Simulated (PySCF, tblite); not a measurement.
# C5H7B2ClO: geometry, infrared bands and NMR shifts

Wanted: the infrared bands and NMR shifts of C5H7B2ClO (`ClB[C@H]1C=CBOC=C1`), by calculation.

Programs: tblite 0.8.0 and PySCF 2.14.0, with density-fitted response routines of our own. Each step states its level of theory. These are calculated values for one molecule in the gas phase, unless marked as measured. Atoms are numbered from 0 throughout.

### 1 Starting geometry

16 atoms, charge 0, multiplicity 1; geometry from: force field or distance geometry start.

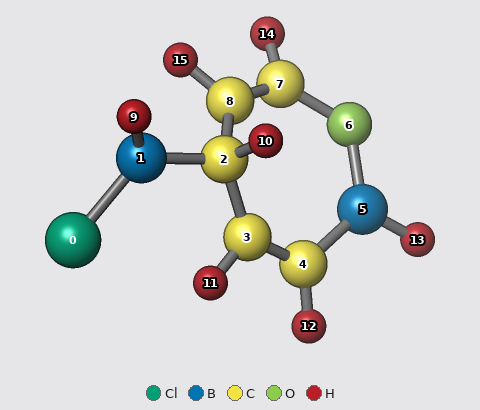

The starting geometry (chlorine teal, boron blue, carbon yellow, oxygen green, hydrogen red), atoms numbered; sticks join atoms by distance.

### 2 Geometry optimisation with GFN2-xTB

The job: settings as JSON, then the geometry in Å.

```
{"job": {"kind": "relax", "xc": "GFN2-xTB", "basis": "xTB"}, "charge": 0, "multiplicity": 1}
Cl    -2.445900    -2.438900    -0.694600
B     -2.227800    -0.897200     0.296100
C     -0.797700    -0.215700     0.466300
C      0.310000    -1.103900     0.098800
C      1.606300    -0.927300    -0.107400
B      2.299500     0.491200    -0.033700
O      1.586500     1.810800    -0.160800
C      0.229300     1.967200    -0.473500
C     -0.721300     1.092400    -0.197200
H     -3.050400    -0.664100     1.131200
H     -0.720300    -0.020600     1.574000
H     -0.027600    -2.164700     0.011700
H      2.227600    -1.778100    -0.354800
H      3.490800     0.510800    -0.023400
H     -0.055500     2.899700    -1.003000
H     -1.711000     1.447500    -0.541400
```

Started as:

```console
$ OMP_NUM_THREADS=1 python probes_run.py task.json out
```

The driver reads the jobs from task.json and runs them one after another.

Standard output:

```text
step      E/eV     max force
  0    -689.29276    2.798
  1    -689.75923    1.670
  2    -690.01919    1.138
  3    -690.11411    0.895
  4    -690.22534    0.724
  5    -690.26165    0.443
  6    -690.28906    0.343
  7    -690.29886    0.363
  8    -690.31273    0.253
  9    -690.32026    0.276
 10    -690.32484    0.170
 11    -690.32829    0.211
 12    -690.33345    0.257
 13    -690.33999    0.209
 14    -690.34555    0.208
 15    -690.34978    0.240
 16    -690.35409    0.247
 17    -690.36007    0.232
 18    -690.36757    0.196
 19    -690.37474    0.201
 20    -690.37961    0.185
 21    -690.38252    0.137
 22    -690.38452    0.093
 23    -690.38587    0.069
 24    -690.38674    0.083
 25    -690.38756    0.091
 26    -690.38857    0.085
 27    -690.38970    0.075
 28    -690.39074    0.078
 29    -690.39171    0.099
 30    -690.39304    0.111
 31    -690.39556    0.129
 32    -690.40058    0.214
 33    -690.40887    0.281
 34    -690.41868    0.284
 35    -690.43079    0.244
 36    -690.43960    0.194
 37    -690.44611    0.202
 38    -690.45235    0.186
 39    -690.45537    0.177
 40    -690.45858    0.142
 41    -690.46072    0.110
 42    -690.46494    0.118
 43    -690.46811    0.121
 44    -690.47203    0.140
 45    -690.47460    0.125
 46    -690.47671    0.119
 47    -690.47841    0.092
 48    -690.47995    0.091
 49    -690.48116    0.082
 50    -690.48195    0.070
 51    -690.48248    0.059
 52    -690.48286    0.051
 53    -690.48315    0.040
 54    -690.48337    0.043
 55    -690.48353    0.035
 56    -690.48369    0.030
 57    -690.48384    0.030
 58    -690.48396    0.025
 59    -690.48406    0.025
 60    -690.48415    0.022
 61    -690.48426    0.024
 62    -690.48436    0.023
 63    -690.48442    0.016
 64    -690.48446    0.014
 65    -690.48448    0.015
 66    -690.48452    0.017
 67    -690.48456    0.017
 68    -690.48460    0.018
 69    -690.48464    0.020
 70    -690.48468    0.019
 71    -690.48476    0.030
 72    -690.48487    0.036
 73    -690.48499    0.027
 74    -690.48510    0.034
 75    -690.48522    0.041
 76    -690.48545    0.051
 77    -690.48591    0.090
 78    -690.48666    0.128
 79    -690.48769    0.120
 80    -690.48929    0.067
 81    -690.49066    0.085
 82    -690.49130    0.123
 83    -690.48684    0.455
 84    -690.49309    0.095
 85    -690.49399    0.073
 86    -690.49255    0.408
 87    -690.49614    0.041
 88    -690.49711    0.055
 89    -690.49485    0.439
 90    -690.49889    0.047
 91    -690.49973    0.064
 92    -690.49900    0.332
 93    -690.50137    0.063
 94    -690.50196    0.065
 95    -690.50240    0.229
 96    -690.50342    0.049
 97    -690.50394    0.046
 98    -690.50437    0.210
 99    -690.50591    0.047
100    -690.50651    0.041
101    -690.50588    0.196
102    -690.50733    0.039
103    -690.50761    0.041
104    -690.50790    0.067
105    -690.50813    0.044
106    -690.50827    0.038
107    -690.50848    0.023
108    -690.50856    0.020
109    -690.50862    0.017
110    -690.50865    0.013
111    -690.50867    0.010
```

Along the way: (not every step is listed)

| step | energy from step 0 (eV) | largest force (eV/Å) |
| --- | --- | --- |
| 0 | 0.0000 | 2.7979 |
| 1 | -0.4665 | 1.6696 |
| 2 | -0.7264 | 1.1379 |
| 3 | -0.8213 | 0.8950 |
| 4 | -0.9326 | 0.7244 |
| 5 | -0.9689 | 0.4433 |
| 6 | -0.9963 | 0.3429 |
| 7 | -1.0061 | 0.3628 |
| 8 | -1.0200 | 0.2528 |
| 17 | -1.0673 | 0.2317 |
| 26 | -1.0958 | 0.0848 |
| 35 | -1.1380 | 0.2439 |
| 44 | -1.1793 | 0.1395 |
| 53 | -1.1904 | 0.0398 |
| 62 | -1.1916 | 0.0232 |
| 71 | -1.1920 | 0.0305 |
| 80 | -1.1965 | 0.0669 |
| 89 | -1.2021 | 0.4395 |
| 98 | -1.2116 | 0.2097 |
| 106 | -1.2155 | 0.0383 |
| 107 | -1.2157 | 0.0232 |
| 108 | -1.2158 | 0.0201 |
| 109 | -1.2159 | 0.0168 |
| 110 | -1.2159 | 0.0127 |
| 111 | -1.2159 | 0.0099 |

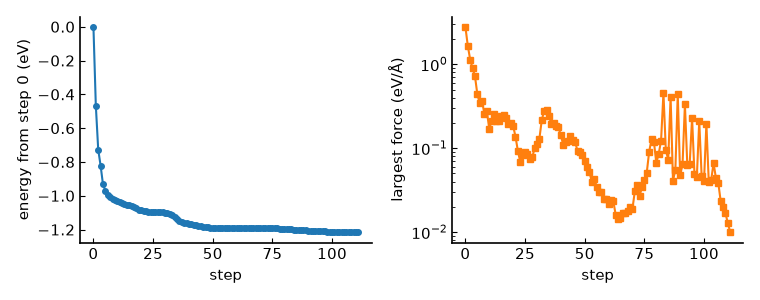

Energy and largest force along the relaxation.

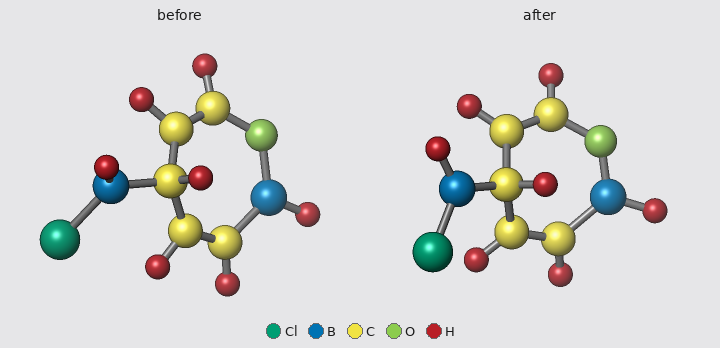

The geometry before (left) and after (right).

Close pairs (by a distance rule), those that changed most:

| bond | before (Å) | after (Å) | change (Å) |
| --- | --- | --- | --- |
| B5–O6 | 1.505 | 1.344 | -0.161 |
| Cl0–B1 | 1.846 | 1.690 | -0.155 |
| C2–C3 | 1.467 | 1.515 | +0.049 |
| O6–C7 | 1.402 | 1.354 | -0.048 |
| C2–C8 | 1.469 | 1.512 | +0.043 |
| C3–H11 | 1.117 | 1.083 | -0.034 |
| C8–H15 | 1.106 | 1.078 | -0.028 |
| C7–H14 | 1.110 | 1.084 | -0.025 |

The next job starts from the end point, and lists it.

### 3 Harmonic vibrations with GFN2-xTB

The job: settings as JSON, then the geometry in Å.

```
{"job": {"kind": "ir", "xc": "GFN2-xTB", "basis": "xTB"}, "charge": 0, "multiplicity": 1}
Cl    -2.360970    -2.581038     0.808777
B     -2.188905    -0.911814     0.605933
C     -0.759339    -0.278763     0.349360
C      0.268880    -1.160680    -0.329304
C      1.563592    -0.845594    -0.310978
B      2.112974     0.487556     0.286123
O      1.462347     1.657414     0.161186
C      0.272203     1.844952    -0.455973
C     -0.770580     1.021384    -0.421656
H     -3.146729    -0.238128     0.700418
H     -0.351835    -0.041732     1.347113
H     -0.098409    -2.053194    -0.820784
H      2.257023    -1.533964    -0.780549
H      3.161912     0.570245     0.807890
H      0.231045     2.788795    -0.988112
H     -1.660809     1.283506    -0.970855
```

Standard output:

```text
mode    cm-1     km/mol
  1      39.2      0.95
  2     112.5      0.91
  3     122.5      1.57
  4     223.2      0.24
  5     268.8      1.37
  6     283.7      0.15
  7     344.2      1.50
  8     373.7      6.39
  9     436.9      3.64
 10     524.1      9.94
 11     647.5     16.70
 12     675.5     28.24
 13     698.9     14.18
 14     757.2     25.55
 15     784.9     18.90
 16     795.0     29.35
 17     807.6     57.48
 18     862.5     23.19
 19     869.4      2.08
 20     893.6     41.46
 21     941.0     10.74
 22     941.6      4.69
 23    1032.3     46.38
 24    1067.5     53.15
 25    1101.8     29.59
 26    1130.9    157.76
 27    1154.2     33.47
 28    1178.3      8.64
 29    1212.3     42.96
 30    1226.2     62.43
 31    1283.9     81.15
 32    1329.4     72.60
 33    1339.9     28.04
 34    1646.5     33.91
 35    1673.0     41.20
 36    2594.4     92.56
 37    2605.9    186.57
 38    2832.0     23.13
 39    3026.6     34.55
 40    3030.9     29.42
 41    3043.0     64.58
 42    3094.3     31.88
```

Which atoms move in the most intense modes:

| cm⁻¹ | km/mol | atoms |
| --- | --- | --- |
| 808 | 57.5 | H15 32 %, B5 13 %, H14 11 %, C7 11 % |
| 1131 | 157.8 | H13 19 %, O6 17 %, H15 16 %, C2 13 % |
| 1226 | 62.4 | H14 21 %, B5 20 %, H10 16 %, H15 15 % |
| 1284 | 81.2 | O6 27 %, H15 24 %, B5 17 %, C7 11 % |
| 1329 | 72.6 | H14 50 %, H15 15 %, C8 12 % |
| 2594 | 92.6 | H9 92 % |
| 2606 | 186.6 | H13 92 % |
| 3043 | 64.6 | H11 47 %, H12 44 % |

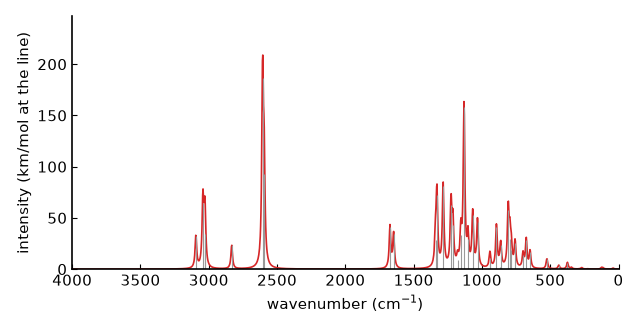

The infrared spectrum from these modes, unscaled. Lines are broadened to a width of 14 cm⁻¹ (Lorentzian).

### 4 Shielding tensors: PBE0/pcSseg-1

Same as in step 3 but for these lines:

```diff
@@ -1,2 +1,2 @@
-{"job": {"kind": "ir", "xc": "GFN2-xTB", "basis": "xTB"}, "charge": 0, "multiplicity": 1}
+{"job": {"kind": "nmr", "xc": "PBE0", "basis": "pcSseg-1"}, "charge": 0, "multiplicity": 1}
 Cl    -2.360970    -2.581038     0.808777
```

Level: GIAO PBE0/pcSseg-1 NMR shielding, non-relativistic, gas phase.

Standard output:

```text
coarse grid: 14656 points
cycle   1  E = -779.1697840902  dE =  1.428e+00  |g| = 5.651e-01  |ddm| = 3.722e+00
cycle   2  E = -779.1235399481  dE =  4.624e-02  |g| = 7.698e-01  |ddm| = 1.048e+00
cycle   3  E = -779.2352668215  dE = -1.117e-01  |g| = 1.226e-01  |ddm| = 6.565e-01
cycle   4  E = -779.2377373402  dE = -2.471e-03  |g| = 5.654e-02  |ddm| = 1.349e-01
cycle   5  E = -779.2384880137  dE = -7.507e-04  |g| = 1.660e-02  |ddm| = 6.110e-02
cycle   6  E = -779.2385507160  dE = -6.270e-05  |g| = 5.493e-03  |ddm| = 1.721e-02
cycle   7  E = -779.2385576477  dE = -6.932e-06  |g| = 1.240e-03  |ddm| = 5.671e-03
final grid: 139016 points
cycle   8  E = -779.2988123062  dE = -4.261e-05  |g| = 1.055e-02  |ddm| = 3.158e-02
cycle   9  E = -779.2987842068  dE =  2.810e-05  |g| = 1.612e-02  |ddm| = 1.924e-02
cycle  10  E = -779.2988341574  dE = -4.995e-05  |g| = 2.088e-03  |ddm| = 1.216e-02
cycle  11  E = -779.2988350965  dE = -9.391e-07  |g| = 5.151e-04  |ddm| = 2.152e-03
cycle  12  E = -779.2988351527  dE = -5.616e-08  |g| = 1.832e-04  |ddm| = 5.354e-04
cycle  13  E = -779.2988351608  dE = -8.152e-09  |g| = 5.042e-05  |ddm| = 2.087e-04
cycle  14  E = -779.2988351614  dE = -6.098e-10  |g| = 1.554e-05  |ddm| = 5.773e-05
converged SCF energy = -779.2988351614

GIAO shielding tensors (ppm)
atom      isotropic    diamagn.    paramagn.     s11        s22        s33       span
  0 Cl     638.980    1148.168    -509.188    301.691    531.042   1084.208    782.517
  1 B       24.967     189.461    -164.494    -35.529      6.569    103.861    139.390
  2 C      143.108     253.608    -110.500    122.187    138.768    168.368     46.180
  3 C       27.563     257.050    -229.487    -78.253     20.365    140.577    218.830
  4 C       49.016     258.743    -209.727    -65.776     53.561    159.264    225.040
  5 B       57.854     192.868    -135.014     10.378     56.948    106.234     95.856
  6 O       76.885     391.678    -314.794    -90.801     -9.314    330.769    421.570
  7 C       36.027     248.916    -212.888    -62.426     64.088    106.421    168.846
  8 C       67.452     257.961    -190.509    -17.121     78.003    141.473    158.594
  9 H       24.567      28.235      -3.668     22.805     23.874     27.021      4.215
 10 H       29.400      32.801      -3.401     26.432     28.597     33.172      6.739
 11 H       24.694      33.048      -8.354     22.337     23.505     28.240      5.902
 12 H       25.355      30.858      -5.503     22.847     24.898     28.321      5.473
 13 H       26.027      29.108      -3.080     23.891     26.186     28.006      4.115
 14 H       24.765      28.833      -4.068     21.144     25.343     27.806      6.662
 15 H       26.105      32.609      -6.505     23.534     26.546     28.234      4.700
```

It took 37 s on 1 thread of Arm Neoverse V2, shared host; peak memory 0.86 GiB.

Shifts follow as δ = σ(reference) − σ, with reference shieldings (ppm) from runs at the same level and on the same kind of geometry: 1H TMS 31.72, 13C TMS 186.9, 17O H2O 336.1, 11B BF3·OEt2 100.1, 35Cl HCl 950. The references are single molecules in the gas phase, so shifts against H2O, NH3, PH3, H3PO4 or CFCl3 are not on the usual liquid scales and can be off by tens of ppm.

| atoms | environment | σ (ppm) | δ (ppm) | δ scaled to CDCl3 |
| --- | --- | --- | --- | --- |
| C3 | alkene CH | 27.6 | 159.4 | 153.6 |
| C7 | alkene carbon bearing oxygen | 36.0 | 150.9 | 145.4 |
| C4 | alkene CH | 49.0 | 137.9 | 132.7 |
| C8 | β carbon of an enol-ether or enamine type C=C | 67.5 | 119.5 | 114.7 |
| C2 | allylic sp3 CH bonded to B | 143.1 | 43.8 | 40.9 |
| H9 | hydrogen on a boron bonded to C, Cl | 24.57 | 7.15 | – |
| H11 | hydrogen on an alkene CH | 24.69 | 7.02 | 6.73 |
| H14 | hydrogen on an alkene carbon bearing oxygen | 24.76 | 6.95 | 6.66 |
| H12 | hydrogen on an alkene CH | 25.36 | 6.36 | 6.10 |
| H13 | hydrogen on a boron bonded to C, O, in a 7-membered ring | 26.03 | 5.69 | – |
| H15 | hydrogen on a β carbon of an enol-ether or enamine type C=C | 26.10 | 5.61 | 5.40 |
| H10 | hydrogen on an allylic sp3 CH bonded to B | 29.40 | 2.32 | 2.29 |
| Cl0 | chlorine bonded to B | 639 | 311 | – |
| B1 | boron bonded to C, Cl, H | 25.0 | 75.1 | – |
| B5 | boron bonded to C, O, H, in a 7-membered ring | 57.9 | 42.2 | – |
| O6 | oxygen bonded to C, B, in a 7-membered ring | 76.9 | 259.2 | – |

The scaled column applies a straight-line fit of computed shieldings to shifts measured in CDCl3, with any fitted terms for Cl, Br or S neighbours (root-mean-square error 0.16 ppm for H, 1.9 ppm for C).

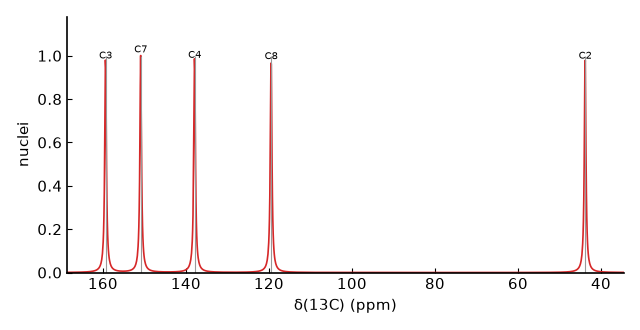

13C lines at the computed shifts, without couplings. Lines are broadened to a width of 0.46 ppm (Lorentzian).

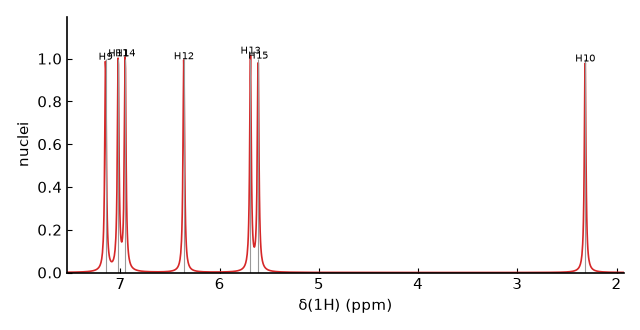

1H lines at the computed shifts, without couplings. Lines are broadened to a width of 0.02 ppm (Lorentzian).

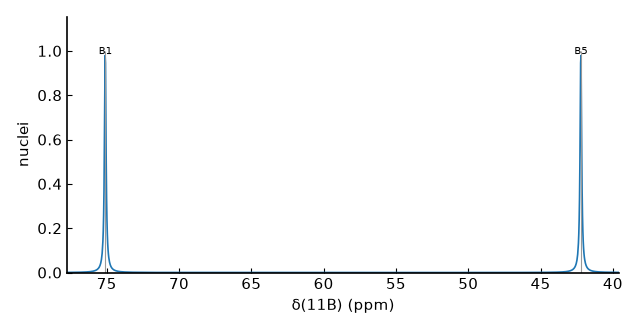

11B lines at the computed shifts, without couplings. Lines are broadened to a width of 0.13 ppm (Lorentzian).

Charges from the same density, by scheme (e):

| atoms | Mulliken | IAO | Hirshfeld | ESP fit |
| --- | --- | --- | --- | --- |
| Cl0 | -0.17 | -0.01 | -0.02 | -0.15 |
| B1 | 0.38 | 0.10 | 0.16 | 0.25 |
| C2 | -0.45 | -0.28 | -0.10 | 0.19 |
| C3 | -0.08 | -0.08 | -0.03 | -0.08 |
| C4 | -0.33 | -0.32 | -0.14 | -0.63 |
| B5 | 0.44 | 0.23 | 0.17 | 0.74 |
| O6 | -0.43 | -0.31 | -0.13 | -0.42 |
| C7 | 0.21 | 0.05 | 0.03 | 0.16 |
| C8 | -0.19 | -0.19 | -0.06 | -0.44 |

Hirshfeld charges:

Cl0 -0.02; B1 0.16; C2 -0.10; C3 -0.03; C4 -0.14; B5 0.17; O6 -0.13; C7 0.03; C8 -0.06; H9 -0.05; H10 0.05; H11 0.03; H12 0.05; H13 -0.07; H14 0.06; H15 0.05

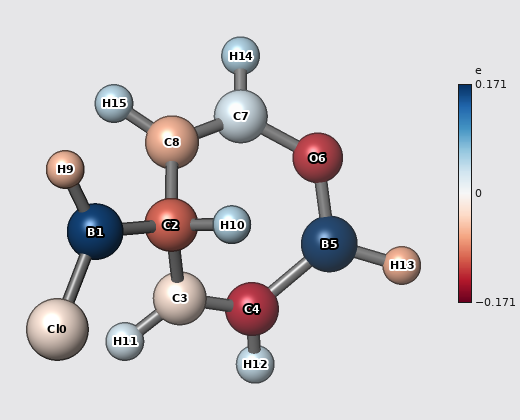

Hirshfeld charges, as colours on the atoms.

Mayer bond orders: Cl0–B1 1.21, B1–C2 0.95, C2–C3 1.00, C3–C4 1.90, C4–B5 0.99, B5–O6 1.17, O6–C7 0.97, C7–C8 1.86, C8–C2 1.00.

Ring of atoms C2, C3, C4, B5, O6, C7, C8: NICS(0) -0.4, NICS(1) -3.6, NICS(1)zz -2.9 ppm (means of both faces; NICS(1) differs between them: -4.7 and -2.6).

Orbitals, density, ELF and potential are computed afterwards from the orbital file.

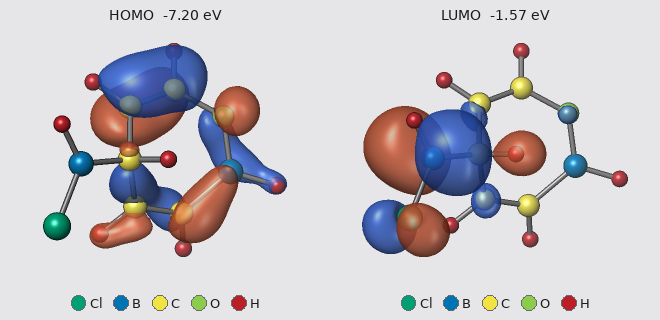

PBE0/pcSseg-1 orbitals near the gap, drawn at the value that encloses 70 % of each; the two colours are the two signs.

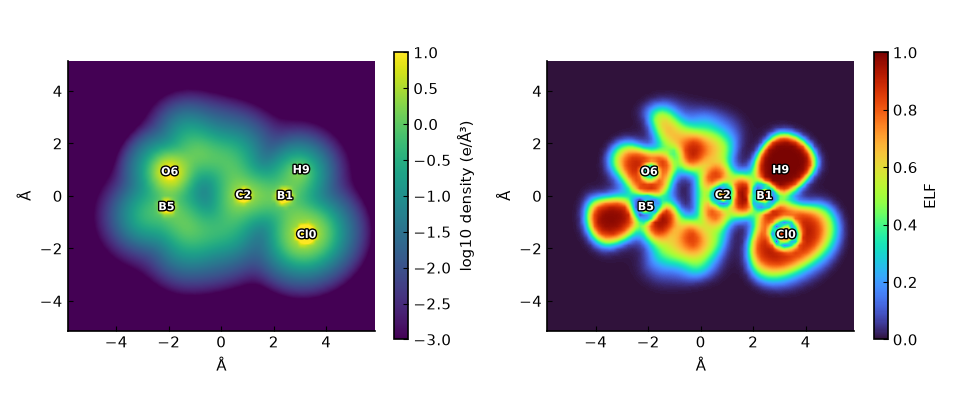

Density (left) and ELF (right) in a plane through or near 6 of the atoms.

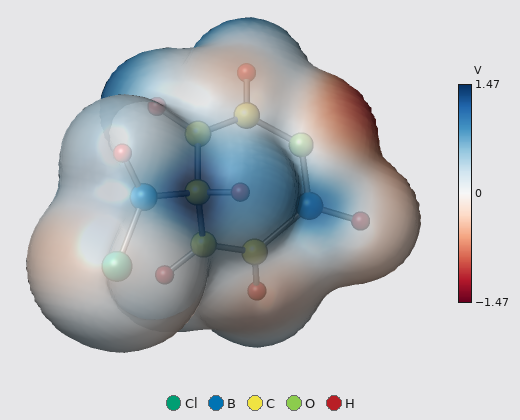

The potential that a unit positive charge feels on the 0.002 e/bohr³ surface, from -0.97 V near O6 to 1.47 V near B1.

### 5 What came out

| quantity | value |
| --- | --- |
| strongest single infrared mode (GFN2-xTB) | 2606 cm⁻¹, 187 km/mol |
| zero-point energy (GFN2-xTB) | 70.1 kcal/mol |
| 13C shifts against TMS (PBE0/pcSseg-1) | 159.4, 150.9, 137.9, 119.5, 43.8 ppm |
| 1H shifts against TMS (PBE0/pcSseg-1) | 7.15, 7.02, 6.95, 6.36, 5.69, 5.61, 2.32 ppm |
| 35Cl shifts against HCl (PBE0/pcSseg-1) | 311 ppm |
| 11B shifts against BF3·OEt2 (PBE0/pcSseg-1) | 75.1, 42.2 ppm |
| 17O shifts against H2O (PBE0/pcSseg-1) | 259.2 ppm |
| surface potential, least and greatest | -0.97 V and 1.47 V |

What this shows: The optimisation took 111 steps and gained 1.216 eV; among the close pairs (by a distance rule), B5–O6 changed most, from 1.505 to 1.344 Å. All 42 modes are real, so the xTB geometry is a minimum. The strongest single mode, at 2606 cm⁻¹, moves mainly H13. Unscaled tight-binding wavenumbers are off by several per cent, some by more. Its intensities can rank the bands wrongly. At PBE0/pcSseg-1: The widest tensor belongs to Cl0: span 783 ppm, with a paramagnetic part of -509 ppm. At PBE0/pcSseg-1, counted by nearest atom on the grid, the HOMO lies on C7, C8 about 26 % each; O6 9 %, the LUMO on B1 51 %; Cl0 14 %.
